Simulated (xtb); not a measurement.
# CH11AsNSi2 (charge +1): frequency calculation (part 1 of 2)

The run: frequency calculation of CH11AsNSi2, charge +1. Method and program: GFN2-xTB (xtb 6.7.1 later snapshot).

The geometry was optimised with GFN2-xTB.

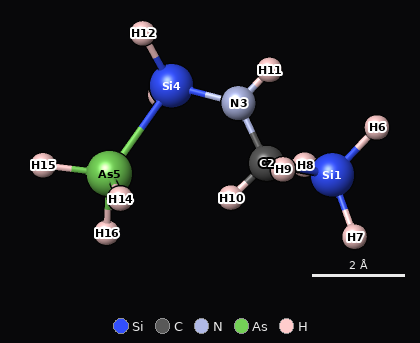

The structure as given in the input (ball-and-stick view, seen at a tilt; atoms are numbered from 1 in the order of the input).

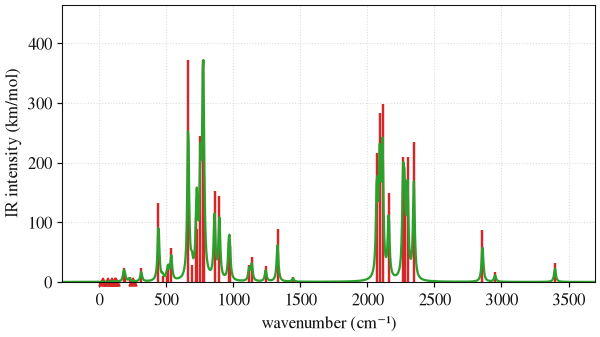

Harmonic infrared spectrum, unscaled: sticks (degenerate modes added up, dark ones marked on the axis) with a Lorentzian envelope of 16 cm⁻¹ full width, scaled to the tallest stick. 42 modes from 27 to 3399 cm⁻¹, none imaginary. The strongest line is at 775 cm⁻¹ (372 km/mol).

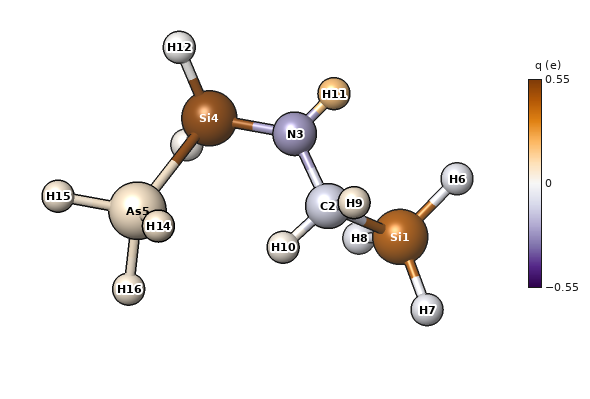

Mulliken charges, as the colour of each atom (ball-and-stick view, seen at a tilt; atoms are numbered from 1 in the order of the input). By element: Si +0.45 to +0.52, C −0.12, N −0.26, As +0.07 and H −0.07 to +0.20 e.

The input and output of the run follow.

Input file (geom.xyz)
```
16
CH11AsNSi2
Si    -0.57518300    -2.26861900    -1.27397900
C      0.47334000    -1.05558300    -0.19158000
N      0.75441900     0.21484300    -0.85618800
Si    -0.02232500     1.69235400    -0.58136300
As    -0.06950400     1.61586400     1.93475600
H      0.21585100    -2.49031800    -2.48226200
H     -0.78935800    -3.46289800    -0.46962400
H     -1.80627200    -1.53187200    -1.56934900
H      1.42938000    -1.51413800     0.07308100
H     -0.05184600    -0.83782700     0.75008900
H      1.25687500     0.06648100    -1.72194600
H      0.87714600     2.81217900    -0.84483400
H     -1.46243700     1.90156900    -0.81250300
H      1.03048400     0.98825300     2.69319800
H     -0.08442000     2.89159200     2.67265100
H     -1.17613000     0.97812000     2.67985400
```

File input.inp
```
$hess
   sccacc=0.05
$end
```

Command:
```bash
xtb geom.xyz --gfn2 -c 1 --input input.inp --hess > out.txt
```

The program's output
```
* xtb version 6.7.1
   ID    Z sym.   atoms
    1   14 Si     1, 4
    2    6 C      2
    3    7 N      3
    4   33 As     5
    5    1 H      6-16

           -------------------------------------------------
          |                Calculation Setup                |
           -------------------------------------------------

          program call               : xtb geom.xyz --gfn2 -c 1 --input input.inp --hess
          coordinate file            : geom.xyz
          omp threads                :                     1

           -------------------------------------------------
          |                 G F N 2 - x T B                 |
           -------------------------------------------------

      * Hamiltonian:
        H0-scaling (s, p, d)           1.850000    2.230000    2.230000
        zeta-weighting                 0.500000
      * Dispersion:
        s8                             2.700000
        a1                             0.520000
        a2                             5.000000
        s9                             5.000000
      * Repulsion:
        kExp                           1.500000    1.000000
        rExp                           1.000000
      * Coulomb:
        alpha                          2.000000
        third order                    shell-resolved
        anisotropic                    true
        a3                             3.000000
        a5                             4.000000
        cn-shift                       1.200000
        cn-exp                         4.000000
        max-rad                        5.000000

          ...................................................
          :                      SETUP                      :
          :.................................................:
          :  # basis functions                  49          :
          :  # atomic orbitals                  46          :
          :  # shells                           24          :
          :  # electrons                        32          :
          :  max. iterations                   250          :
          :  Hamiltonian                  GFN2-xTB          :
          :  restarted?                      false          :
          :  GBSA solvation                  false          :
          :  PC potential                    false          :
          :  electronic temp.          300.0000000     K    :
          :  accuracy                    1.0000000          :
          :  -> integral cutoff          0.2500000E+02      :
          :  -> integral neglect         0.1000000E-07      :
          :  -> SCF convergence          0.1000000E-05 Eh   :
          :  -> wf. convergence          0.1000000E-03 e    :
          :  Broyden damping             0.4000000          :
          :  net charge                          1          :
          :  unpaired electrons                  0          :
          ...................................................

 iter      E             dE          RMSdq      gap      omega  full diag
   1    -16.0934545 -0.160935E+02  0.117E+01    3.73       0.0  T
   2    -16.2260417 -0.132587E+00  0.433E+00    3.16       1.0  T
   3    -16.2305620 -0.452032E-02  0.428E+00    4.02       1.0  T
   4    -16.2474652 -0.169031E-01  0.172E+00    3.16       1.0  T
   5    -16.2506232 -0.315802E-02  0.693E-01    3.46       1.0  T
   6    -16.2508974 -0.274235E-03  0.369E-01    3.41       1.0  T
   7    -16.2510257 -0.128269E-03  0.156E-01    3.45       1.0  T
   8    -16.2510450 -0.192691E-04  0.704E-02    3.48       1.0  T
   9    -16.2510485 -0.356919E-05  0.471E-02    3.47       1.0  T
  10    -16.2510481  0.465074E-06  0.175E-02    3.47       1.4  T
  11    -16.2510495 -0.147729E-05  0.334E-03    3.47       7.5  T
  12    -16.2510496 -0.751711E-08  0.196E-03    3.47      12.7  T
  13    -16.2510496 -0.626101E-08  0.415E-04    3.47      60.2  T
  14    -16.2510496 -0.162146E-09  0.145E-04    3.47     172.4  T

   *** convergence criteria satisfied after 14 iterations ***

         #    Occupation            Energy/Eh            Energy/eV
      -------------------------------------------------------------
         1        2.0000           -0.9148705             -24.8949
       ...           ...                  ...                  ...
        10        2.0000           -0.6186139             -16.8333
        11        2.0000           -0.6028272             -16.4038
        12        2.0000           -0.5901435             -16.0586
        13        2.0000           -0.5786790             -15.7467
        14        2.0000           -0.5528790             -15.0446
        15        2.0000           -0.5517827             -15.0148
        16        2.0000           -0.5184504             -14.1078 (HOMO)
        17                         -0.3908801             -10.6364 (LUMO)
        18                         -0.3719493             -10.1213
        19                         -0.3487601              -9.4902
        20                         -0.3264221              -8.8824
        21                         -0.3092937              -8.4163
       ...                                ...                  ...
        46                          1.1290888              30.7241
      -------------------------------------------------------------
                  HL-Gap            0.1275703 Eh            3.4714 eV
             Fermi-level           -0.4546652 Eh          -12.3721 eV

 SCC (total)                   0 d,  0 h,  0 min,  0.009 sec
 SCC setup                      ...        0 min,  0.000 sec (  0.747%)
 Dispersion                     ...        0 min,  0.000 sec (  0.602%)
 classical contributions        ...        0 min,  0.000 sec (  0.111%)
 integral evaluation            ...        0 min,  0.001 sec ( 12.331%)
 iterations                     ...        0 min,  0.005 sec ( 59.526%)
 molecular gradient             ...        0 min,  0.002 sec ( 25.799%)
 printout                       ...        0 min,  0.000 sec (  0.736%)

         :::::::::::::::::::::::::::::::::::::::::::::::::::::
         ::                     SUMMARY                     ::
         :::::::::::::::::::::::::::::::::::::::::::::::::::::
         :: total energy             -16.092794780896 Eh    ::
         :: gradient norm              0.000040999854 Eh/a0 ::
         :: HOMO-LUMO gap              3.471363906964 eV    ::
         ::.................................................::
         :: SCC energy               -16.251014302635 Eh    ::
         :: -> isotropic ES            0.105263625824 Eh    ::
         :: -> anisotropic ES         -0.003017562258 Eh    ::
         :: -> anisotropic XC         -0.000637309675 Eh    ::
         :: -> dispersion             -0.010753576130 Eh    ::
         :: repulsion energy           0.158219521738 Eh    ::
         :: add. restraining           0.000000000000 Eh    ::
         :: total charge               1.000000000000 e     ::
         :::::::::::::::::::::::::::::::::::::::::::::::::::::

           -------------------------------------------------
          |                Numerical Hessian                |
           -------------------------------------------------
step length          :   0.00500
SCC accuracy         :   0.05000
Hessian scale factor :   1.00000
frozen atoms in %    :   0.00000    0
RMS gradient         :   0.00004
estimated CPU  time      0.01 min

writing file <hessian>, containing the non-mass-weighted Hessian matrix in atomic units (Eₕ/Bohr²).

 projected vibrational frequencies (cm⁻¹)
eigval :       -0.00    -0.00    -0.00     0.00     0.00     0.00
eigval :       27.43    65.04    98.22   119.67   128.43   185.10
eigval :      193.58   227.44   254.81   314.68   443.50   475.17
eigval :      504.74   516.06   538.89   664.74   692.81   726.80
eigval :      730.29   755.75   775.31   779.76   861.21   897.48
eigval :      968.44   974.39  1119.22  1138.73  1242.55  1330.75
eigval :     1445.39  2071.36  2093.15  2113.42  2159.16  2266.85
eigval :     2277.59  2299.79  2347.17  2858.57  2952.37  3398.81
           -------------------------------------------------
          |                Property Printout                |
           -------------------------------------------------

    * Orbital Energies and Occupations

         #    Occupation            Energy/Eh            Energy/eV
      -------------------------------------------------------------
         1        2.0000           -0.9148705             -24.8949
       ...           ...                  ...                  ...
         4        2.0000           -0.7621467             -20.7391
         5        2.0000           -0.7184512             -19.5501
         6        2.0000           -0.6666661             -18.1409
         7        2.0000           -0.6468843             -17.6026
         8        2.0000           -0.6277222             -17.0812
         9        2.0000           -0.6220009             -16.9255
        10        2.0000           -0.6186138             -16.8333
        11        2.0000           -0.6028272             -16.4038
        12        2.0000           -0.5901434             -16.0586
        13        2.0000           -0.5786789             -15.7467
        14        2.0000           -0.5528787             -15.0446
        15        2.0000           -0.5517824             -15.0148
        16        2.0000           -0.5184502             -14.1077 (HOMO)
        17                         -0.3908802             -10.6364 (LUMO)
        18                         -0.3719493             -10.1213
        19                         -0.3487601              -9.4902
        20                         -0.3264219              -8.8824
        21                         -0.3092931              -8.4163
        22                         -0.3078856              -8.3780
        23                         -0.2999978              -8.1634
        24                         -0.2916302              -7.9357
        25                         -0.2768797              -7.5343
        26                         -0.2292572              -6.2384
        27                         -0.2180535              -5.9335
       ...                                ...                  ...
        46                          1.1290886              30.7241
      -------------------------------------------------------------
                  HL-Gap            0.1275700 Eh            3.4714 eV
             Fermi-level           -0.4546652 Eh          -12.3721 eV
```

Timing: the xtb run behind this (16 atoms in its input) took 0.62 s (wall time) on one thread of Arm Neoverse V2. The host was shared with other jobs.
